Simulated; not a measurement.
# Converging the field response of a CaS (001) film, part 3 of 3

Which settings does the induced dipole of a CaS (001) film need, and which can be cut?

Plane-wave DFT, PBE, built-in PAW (the session's first sound run).

So far, equivalent conductor thickness p/(ε₀AE) (Å): step 2 (run, setting first choice, PBE) 12.1; step 17 (run, box 29.4 Å (run 8), PBE) 12.0; step 18 (single point, box 29.4 Å (run 5), PBE) 12.1; step 19 (LDA) 12.2; step 20 (r2SCAN) 11.8.

### 21. Single point, box 29.4 Å (run 7)

This step: plane-wave DFT, PBE, norm-conserving.

input.yaml reads:

```yaml
crystal:
  lattice:
    - [4.02343758, 0.0, 0.0]
    - [0.0, 4.02343758, 0.0]
    - [0.0, 0.0, 29.38]
  atoms:
    - { symbol: Ca, position: [0.5, 0.5, 0.3063308373] }
    - { symbol: S, position: [0.0, 0.0, 0.3063308373] }
    - { symbol: Ca, position: [0.0, 0.0, 0.4031654187] }
    - { symbol: S, position: [0.5, 0.5, 0.4031654187] }
    - { symbol: Ca, position: [0.5, 0.5, 0.5] }
    - { symbol: S, position: [0.0, 0.0, 0.5] }
    - { symbol: Ca, position: [0.0, 0.0, 0.5968345813] }
    - { symbol: S, position: [0.5, 0.5, 0.5968345813] }
    - { symbol: Ca, position: [0.5, 0.5, 0.6936691627] }
    - { symbol: S, position: [0.0, 0.0, 0.6936691627] }
kpoints:
  mp_grid: { grid: [8, 8, 1] }
hamiltonian:
  xc: pbe
  pseudopotentials: { kind: nc }
scf:
  occupations: { method: fixed }
  convergence: { dr2_threshold: 1.0e-10 }
efield:
  axis: 3
  dipole_correction: true
  ramp_position: 0.97
  ramp_width: 0.06
  amplitude: 0.1
output:
  write_potential: true
  write_density: true
  volumetric_format: npy
```

On the command line:

```sh
$ dft run input.yaml --threads 4 --pin off --max-ram 6144MiB --backend cpu --events-out ev --progress --plain --runs-dir out
```

Numbers of over 12 decimals in the logs are rounded to 6 here.

Output:

```text
[...]
Crystal: 10 atoms, lattice volume = 475.605 Å³
Basis set: ecut = 925.187132 eV, 30209 PW (Γ)
Bands: 50, of which v1, the nominal top of the filled ones, is band 40 counted from 1 (39 counted from 0)
Symmetry: 8 space group operations
k-points: 15 of 64
[...]
k-point 0: bands = [... 36 lower, 0.4753, 0.4753, 0.6683, 0.6683, 3.0960, 3.3423, 3.6582, 3.7049, ... 6 higher]
  k-point 1: bands = [... 36 lower, 0.2277, 0.3299, 0.3922, 0.5073, 3.4943, 3.7135, 3.7915, 4.0471, ... 6 higher]
  k-point 2: bands = [... 36 lower, -0.0579, 0.0158, 0.1716, 0.1725, 4.0473, 4.3813, 4.4264, 4.5836, ... 6 higher]
  k-point 14: bands = [... 36 lower, -0.2507, -0.2507, -0.0489, 0.1961, 3.3035, 3.3035, 4.0378, 4.0378, ... 6 higher]
[key lines of the parts left out:]
SCF converged after 13 iterations
Free energy (F): -6785.004335 eV
Fermi energy:    0.668297 eV
Dipole field:    D = 0.041038 V/Å  (p = 0.107862 e·Å, saw-weighted, corrected)
```

The job ended after 29 s (4 threads of Intel Xeon Platinum 8559C (Emerald Rapids), shared host; peak memory 2.4 GiB; 1.9 min of CPU time).

The dipole corresponds to a conductor 12.057 Å thick, -0.00 % from the first choice, at 3.9 times its CPU time.

### 22. Single point, box 29.4 Å (run 8)

This step: plane-wave DFT, PBE, JTH PAW.

input.yaml, as its differences from that of step 21:

```diff
@@ -20,3 +20,3 @@
   xc: pbe
-  pseudopotentials: { kind: nc }
+  pseudopotentials: { kind: paw, source: jth }
 scf:
```

Output:

```text
[...]
k-point 0: bands = [... 36 lower, 0.4737, 0.4737, 0.6668, 0.6668, 3.0934, 3.3402, 3.6531, 3.7033, ... 6 higher]
  k-point 1: bands = [... 36 lower, 0.2258, 0.3283, 0.3907, 0.5058, 3.4921, 3.7114, 3.7872, 4.0458, ... 6 higher]
  k-point 2: bands = [... 36 lower, -0.0596, 0.0142, 0.1701, 0.1709, 4.0430, 4.3793, 4.4237, 4.5822, ... 6 higher]
  k-point 14: bands = [... 36 lower, -0.2526, -0.2526, -0.0509, 0.1944, 3.3012, 3.3012, 4.0368, 4.0368, ... 6 higher]
[key lines of the parts left out:]
SCF converged after 13 iterations
Free energy (F): -13613.621216 eV
Fermi energy:    0.666808 eV
Dipole field:    D = 0.041034 V/Å  (p = 0.107851 e·Å, saw-weighted, corrected)
```

It took 22 s on 4 threads; peak memory 2.4 GiB.

The dipole corresponds to a conductor 12.056 Å thick, -0.01 % from the first choice, at 3.0 times its CPU time.

### 23. Comparing the runs

Times are for 4 threads of Intel Xeon Platinum 8559C (Emerald Rapids), shared host. The runs compared:

```csv
no.,setting,equivalent conductor thickness p/(ε₀AE) (Å),time,memory (GiB)
1,first choice,12.06,7.6 s,1.0
2,cutoff 250 eV,12.04,3.7 s,0.66
3,cutoff 330 eV,12.06,5.3 s,0.80
4,cutoff 600 eV,12.06,13 s,1.6
5,mesh 1x1,13.73,0.8 s,0.46
6,mesh 2x2,12.26,1.2 s,0.71
7,mesh 4x4,12.06,2.9 s,0.77
8,mesh 16x16,12.06,22 s,1.5
9,vacuum 10 Å,12.03,5 s,0.82
10,vacuum 14 Å,12.06,6.6 s,0.93
11,vacuum 26 Å,12.06,9.8 s,1.2
12,field 0.005 V/Å,12.06,7.2 s,1.0
13,field 0.03 V/Å,12.06,7.3 s,1.0
14,field 0.3 V/Å,12.07,7.4 s,1.0
15,SCF threshold 1e-04 eV,12.00,6.5 s,1.0
16,SCF threshold 1e-06 eV,12.05,6.6 s,1.0
17,SCF threshold 1e-08 eV,12.06,6.9 s,1.0
18,"LDA, built-in PAW (420 eV)",12.15,7.3 s,1.0
19,"r2SCAN, built-in PAW (500 eV)",11.79,14 s,1.8
20,"PBE, norm-conserving (925 eV)",12.06,29 s,2.4
21,"PBE, JTH PAW (870 eV)",12.06,22 s,2.4
```

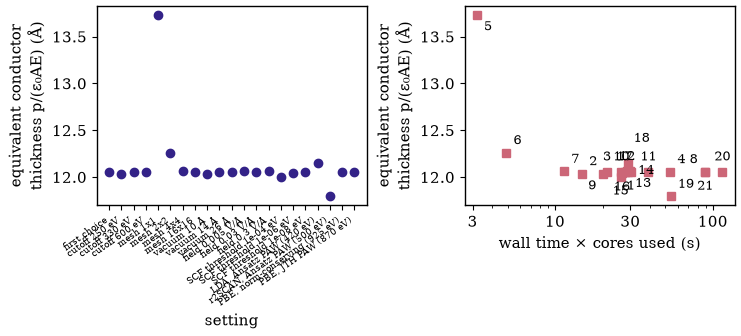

The series as plots; the last panel sets the first result against cost, with the runs numbered as in the table.

### 24. Summary of results

- equivalent conductor thickness, first choice: 12.06 Å
- equivalent conductor thickness, cutoff 600 eV: 12.06 Å
- equivalent conductor thickness, mesh 1x1: 13.73 Å
- equivalent conductor thickness, mesh 2x2: 12.26 Å
- equivalent conductor thickness, vacuum 26 Å: 12.06 Å
- equivalent conductor thickness, LDA, built-in PAW (420 eV): 12.15 Å
- equivalent conductor thickness, r2SCAN, built-in PAW (500 eV): 11.79 Å

The first choice gives 12.06 Å. Numerical settings off by more than 1 % against it: mesh 1x1 (+13.9 %) and mesh 2x2 (+1.7 %). The cheapest single change that stays within 0.5 % is mesh 4x4, at 36 % of the CPU time. Functionals and files move it by +0.8 % (LDA, built-in PAW (420 eV)), -2.2 % (r2SCAN, built-in PAW (500 eV)), under 0.1 % (PBE, norm-conserving (925 eV)) and under 0.1 % (PBE, JTH PAW (870 eV)). The film is symmetric and its atoms are held, so the dipole is the electronic response to the field alone. Times of a few seconds on a shared host rank the settings only roughly. In 1 run of the series (vacuum 10 Å) the program warns that electrons reach the sawtooth's ramp, which makes dipole and work function less sure.

[Logs are printed without paths, hosts, clocks, repeated set-up lines and the standing remarks that a program may print on its own settings, such as how far it seeks lower states.]

[Hosts, paths, dates, database ids (printed as entryN), source tags and the programs' standing remarks are cut or masked in the printed files.]

[Maps of the electrostatic potential energy from the program leave out the sawtooth potential of an applied field or a dipole correction, so their vacuum need not be flat; planar profiles and work functions include it.]
